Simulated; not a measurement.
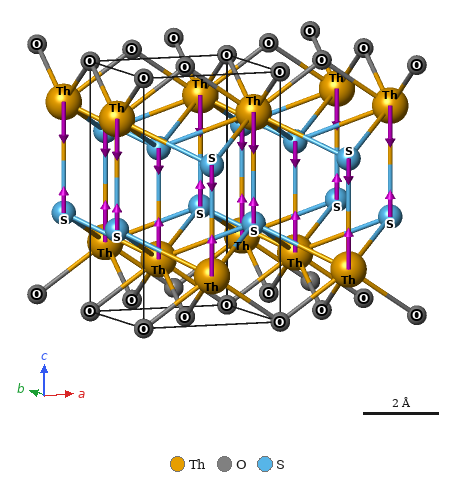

This is a relaxation of crystalline ThSO (built on the PbFCl type) (coarse preliminary run). The starting structure is drawn; purple arrows show the displacements (the part carried along by the change of the cell is left out), magnified 50 times.

A ball-and-stick model of the cell of the calculation, repeated 2 × 2 × 1 with one cell outlined, seen slightly off an axis.

Case: volume 17.496 Å^3/atom.

The calculation used an electronic-structure code, DFT PBEsol, scalar-relativistic, plane waves, PAW. Set-up: plane-wave cutoff 420 eV; k-point mesh 6 × 6 × 4; occupations gaussian; smearing width 0.05 eV; no spin polarisation; cell relaxed at fixed volume; force threshold 0.04 eV/Å; at most 40 steps.

> Atoms of which element are displaced furthest, and by how much?

Thorium: up to 0.023 Å, against 0.015 Å for sulfur.

> What happened in the run?

The largest moves relative to the cell, 0.023 Å, are those of Th atoms. By element the largest moves are Th 0.023 Å, S 0.015 Å. O stays in place. The drawn cell changes at constant volume: a = b 3.938 → 3.951 Å (+0.3 %), c 6.770 → 6.724 Å (−0.7 %). Among the contacts that change: S–Th 3.004 → 2.946 Å, O–Th 2.375 → 2.388 Å, S–Th 3.766 → 3.778 Å. The space group stays P4/nmm (No. 129). Over 1 accepted move (3 points after the start) the energy falls by 2.4 meV per atom. Largest force component: 0.53 eV/Å at the start, 0.037 eV/Å at the end. Pressure: −0.83 GPa at the start and −1.68 GPa at the end. The line search rejected the trial step at point 1 of the run. The SCF was repeated once at an unchanged geometry on a basis and grid sized afresh for the cell, which shifted the energy by less than 0.05 meV per atom at most. Cost: 8.2 s on 4 threads of Arm Neoverse V1, with other jobs on the host, peak memory 0.48 GiB.
